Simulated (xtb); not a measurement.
Run report: C3H3 (charge +1), molecular dynamics (part 1 of 3)

- system: C3H3, charge +1, SMILES c1c[cH+]1
- method: GFN-FF (xtb 6.7.1)

The geometry comes from this level: GFN2-xTB.

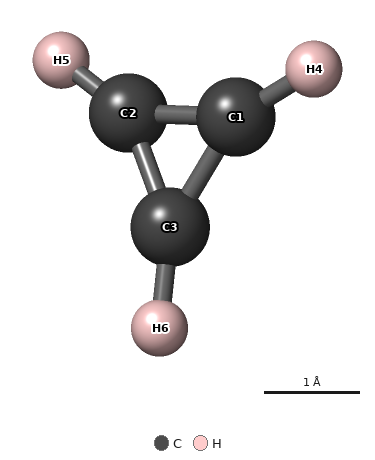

Fig. 1: The starting structure (ball-and-stick view, seen at a tilt; atoms are numbered from 1 in the order of the input). Bond lengths as drawn: C–C 1.38 Å and C–H 1.07 Å.

## The input (in.coord)
```
$coord angs
    -0.7259100    -0.0898400    -0.3131900  C
     0.6098800     0.2104500    -0.4654600  C
     0.1155700    -0.1207900     0.7773100  C
    -1.7054700    -0.2089800    -0.7357800  H
     1.4355600     0.4948200    -1.0897400  H
     0.2703700    -0.2856700     1.8268500  H
$end
```

## File input.inp
```
$md
   temp=500
   time=0.3
   step=1
   dump=12
   hmass=1
   shake=0
$end
```

Machine: 1 thread of Arm Neoverse V1, 24 GiB of memory available, shared host.

Command:
```bash
xtb --omd --chrg 1 --gff --input input.inp -- in.coord > run.log 2> xtb.err
```

## Output
```
* xtb version 6.7.1
   ID    Z sym.   atoms
    1    6 C      1-3
    2    1 H      4-6

           -------------------------------------------------
          |                Calculation Setup                |
           -------------------------------------------------

          program call               : xtb --omd --chrg 1 --gff --input input.inp -- in.coord
          coordinate file            : in.coord
          omp threads                :                     1

          ==================== Thresholds ====================
          CN  :   150.00000
          rep :   500.00000
          disp:  2500.00000
          HB1 :   250.00000
          HB2 :   450.00000

          Pauling EN used:
          Z : 1  EN :  2.20
          Z : 6  EN :  2.55
          electric field strengths (au): 0.000

           -------------------------------------------------
          |           Force Field Initialization            |
           -------------------------------------------------

          distances ...
          ----------------------------------------
          generating topology and atomic info file ...
          pair mat ...
          computing topology distances matrix with Floyd-Warshall algo ...
          making topology EEQ charges ...
          #fragments for EEQ constrain: 1
          ----------------------------------------
          generating topology and atomic info file ...
          pair mat ...
          computing topology distances matrix with Floyd-Warshall algo ...
          making topology EEQ charges ...
          #fragments for EEQ constrain: 1
          rings ...
          # BATM   6
          # H in HB   3

  atom   neighbors  erfCN metchar sp-hybrid imet pi  qest     coordinates
    1  C       3    2.79   0.00         2    0    1   0.086   -1.371771   -0.169773   -0.591843
    2  C       3    2.79   0.00         2    0    1   0.086    1.152506    0.397693   -0.879592
    3  C       3    2.79   0.00         2    0    1   0.086    0.218396   -0.228260    1.468903
    4  H       1    0.98   0.00         0    0    0   0.248   -3.222871   -0.394915   -1.390423
    5  H       1    0.98   0.00         0    0    0   0.248    2.712815    0.935074   -2.059310
    6  H       1    0.98   0.00         0    0    0   0.248    0.510925   -0.539838    3.452246

          #atoms :   6
          #bonds :   6
          #angl  :   9
          #tors  :   12
          #nmol  :   1
          #optfrag :   1
           -------------------------------------------------
          |                   G F N - F F                   |
          |          A general generic force-field          |
          |                  Version 1.0.3                  |
           -------------------------------------------------
          Number of HB bonds (bound hydrogen)     9
          Number of HB bonds (unbound hydrogen)   0
          Number of XB bonds                      0

 E+G (total)                   0 d,  0 h,  0 min,  0.000 sec
 distance/D3 list               ...        0 min,  0.000 sec (  1.155%)
 non bonded repulsion           ...        0 min,  0.000 sec (  4.700%)
 dCN                            ...        0 min,  0.000 sec (  3.814%)
 EEQ energy and q               ...        0 min,  0.000 sec ( 19.068%)
 D3                             ...        0 min,  0.000 sec (  8.994%)
 EEQ gradient                   ...        0 min,  0.000 sec (  2.994%)
 bonds                          ...        0 min,  0.000 sec (  8.730%)
 bend and torsion               ...        0 min,  0.000 sec ( 14.141%)
 bonded ATM                     ...        0 min,  0.000 sec (  2.587%)
 HB/XB (incl list setup)        ...        0 min,  0.000 sec ( 23.084%)

         :::::::::::::::::::::::::::::::::::::::::::::::::::::
         ::                     SUMMARY                     ::
         :::::::::::::::::::::::::::::::::::::::::::::::::::::
         :: total energy               0.153738552218 Eh    ::
         :: gradient norm              0.067787699388 Eh/a0 ::
         ::.................................................::
         :: bond energy               -1.384991911414 Eh    ::
         :: angle energy               0.080105508644 Eh    ::
         :: torsion energy             0.000001134565 Eh    ::
         :: repulsion energy           0.042885584027 Eh    ::
         :: electrostat energy         1.417046467286 Eh    ::
         :: dispersion energy         -0.001308394391 Eh    ::
         :: HB energy                  0.000000000000 Eh    ::
         :: XB energy                  0.000000000000 Eh    ::
         :: bonded atm energy          0.000000163501 Eh    ::
         :: external energy            0.000000000000 Eh    ::
         :: add. restraining           0.000000000000 Eh    ::
         :: total charge               1.000000000000 e     ::
         :::::::::::::::::::::::::::::::::::::::::::::::::::::

      -----------------------------------------------------------
     |                   =====================                   |
     |                        A N C O P T                        |
     |                   =====================                   |
     |               Approximate Normal Coordinate               |
     |                Rational Function Optimizer                |
      -----------------------------------------------------------

          ...................................................
          :                      SETUP                      :
          :.................................................:
          :   optimization level             loose          :
          :   max. optcycles                   200          :
          :   ANC micro-cycles                  20          :
          :   degrees of freedom                12          :
          :.................................................:
          :   RF solver                   davidson          :
          :   write xtbopt.log                true          :
          :   linear?                        false          :
          :   energy convergence         0.5000000E-04 Eh   :
          :   grad. convergence          0.4000000E-02 Eh/α :
          :   maximum RF displ.          1.0000000          :
          :   Hlow (freq-cutoff)         0.1000000E-01      :
          :   Hmax (freq-cutoff)         5.0000000          :
          :   S6 in model hess.         20.0000000          :
          ...................................................

generating ANC from exact Hessian ...
Using GFN-FF Lindh-Hessian
 Shifting diagonal of input Hessian by    0.0000000000000000
 Lowest  eigenvalues of input Hessian
    0.000000    0.000000    0.000000    0.000000    0.000000    0.000000
    0.050944    0.217678    0.217986    0.387159    0.795021    0.795763
    1.606048    2.346881    2.347133    2.655459    7.988312   20.143796
 Highest eigenvalues
    1.606048    2.346881    2.347133    2.655459    7.988312   20.143796

........................................................................
.............................. CYCLE    1 ..............................
........................................................................
     iter. time                 ...        0 min,  0.000 sec
 * total energy  :     0.1537386 Eh     change        0.0000000E+00 Eh
   gradient norm :     0.0677877 Eh/α   predicted     0.0000000E+00 (   0.00%)
   displ. norm   :     0.0418176 α      lambda       -0.2074494E-02
   maximum displ.:     0.0320171 α      in ANC's #4, #10, #1, ...

........................................................................
.............................. CYCLE    2 ..............................
........................................................................
     iter. time                 ...        0 min,  0.000 sec
 * total energy  :     0.1523612 Eh     change       -0.1377353E-02 Eh
   gradient norm :     0.0247337 Eh/α   predicted    -0.1039062E-02 ( -24.56%)
   displ. norm   :     0.0742606 α      lambda       -0.6539674E-03
   maximum displ.:     0.0701292 α      in ANC's #1, #10, #4, ...

........................................................................
.............................. CYCLE    3 ..............................
........................................................................
     iter. time                 ...        0 min,  0.000 sec
 * total energy  :     0.1527573 Eh     change        0.3961109E-03 Eh
   gradient norm :     0.0235739 Eh/α   predicted    -0.3287858E-03 (-183.00%)
   displ. norm   :     0.0726432 α      lambda       -0.1348945E-02
   maximum displ.:     0.0725292 α      in ANC's #1, #10, #4, ...

........................................................................
.............................. CYCLE    4 ..............................
........................................................................
     iter. time                 ...        0 min,  0.000 sec
 * total energy  :     0.1522127 Eh     change       -0.5445898E-03 Eh
   gradient norm :     0.0115853 Eh/α   predicted    -0.6780307E-03 (  24.50%)
   displ. norm   :     0.0165728 α      lambda       -0.1511682E-03
   maximum displ.:     0.0103448 α      in ANC's #1, #10, #4, ...

........................................................................
.............................. CYCLE    5 ..............................
........................................................................
     iter. time                 ...        0 min,  0.000 sec
 * total energy  :     0.1521613 Eh     change       -0.5138987E-04 Eh
   gradient norm :     0.0048236 Eh/α   predicted    -0.7560581E-04 (  47.12%)
   displ. norm   :     0.0037952 α      lambda       -0.1512725E-04
   maximum displ.:     0.0028880 α      in ANC's #10, #4, #1, ...

........................................................................
.............................. CYCLE    6 ..............................
........................................................................
     iter. time                 ...        0 min,  0.000 sec
 * total energy  :     0.1521539 Eh     change       -0.7390826E-05 Eh
   gradient norm :     0.0005035 Eh/α   predicted    -0.7562398E-05 (   2.32%)
   displ. norm   :     0.0006434 α      lambda       -0.1004197E-06
   maximum displ.:     0.0004879 α      in ANC's #1, #4, #11, ...

   *** GEOMETRY OPTIMIZATION CONVERGED AFTER 6 ITERATIONS ***

------------------------------------------------------------------------
 total energy gain   :        -0.0015846 Eh       -0.9944 kcal/mol
 total RMSD          :         0.0242768 a0        0.0128 Å
 total power (kW/mol):        -0.6934002 (step)-3853.9188 (real)
------------------------------------------------------------------------

 ANCopt (total)                0 d,  0 h,  0 min,  0.001 sec
 optimizer setup                ...        0 min,  0.000 sec (  5.072%)
 model hessian                  ...        0 min,  0.000 sec (  6.341%)
 ANC generation                 ...        0 min,  0.000 sec (  7.728%)
 coordinate transformation      ...        0 min,  0.000 sec (  2.131%)
 single point calculation       ...        0 min,  0.000 sec ( 28.530%)
 optimization log               ...        0 min,  0.000 sec ( 15.724%)
 hessian update                 ...        0 min,  0.000 sec (  1.394%)
 rational function              ...        0 min,  0.000 sec ( 18.423%)

================
 final structure:
================
$coord angs
       -0.71807523775185       -0.08871578418642       -0.30969221444129      C
        0.60328304319647        0.20807888835814       -0.46027330516346      C
        0.11441844287027       -0.11995692447104        0.76860532098798      C
       -1.72014512236819       -0.21078734372790       -0.74202601378190      H
        1.44787764443222        0.49914794790159       -1.09893953670295      H
        0.27264122962107       -0.28777678387436        1.84231574910162      H
$eht charge=1 unpaired=0
$end

 Bond Distances (Angstroems)
 ---------------------------
C1-C2=1.3626         C1-C3=1.3626         C1-H4=1.0982         C2-C1=1.3626         C2-C3=1.3626         C2-H5=1.0982
C3-C1=1.3626         C3-C2=1.3626         C3-H6=1.0982         H4-C1=1.0982         H5-C2=1.0982         H6-C3=1.0982
 C  H  Rav=1.0982 sigma=0.0000  Rmin=1.0982  Rmax=1.0982     3
 C  C  Rav=1.3626 sigma=0.0000  Rmin=1.3626  Rmax=1.3626     3

 selected bond angles (degree)
 --------------------
C3-C1-C2= 60.00                H4-C1-C2=149.95                H4-C1-C3=150.05                C3-C2-C1= 60.00
H5-C2-C1=150.20                H5-C2-C3=149.80                C2-C3-C1= 60.00                H6-C3-C1=149.91
H6-C3-C2=150.09

 selected dihedral angles (degree)
```

Time and hardware: the xtb run behind this (6 atoms in its input) took 0.03 s (wall time) on one thread of Arm Neoverse V1. The machine was shared with other jobs.
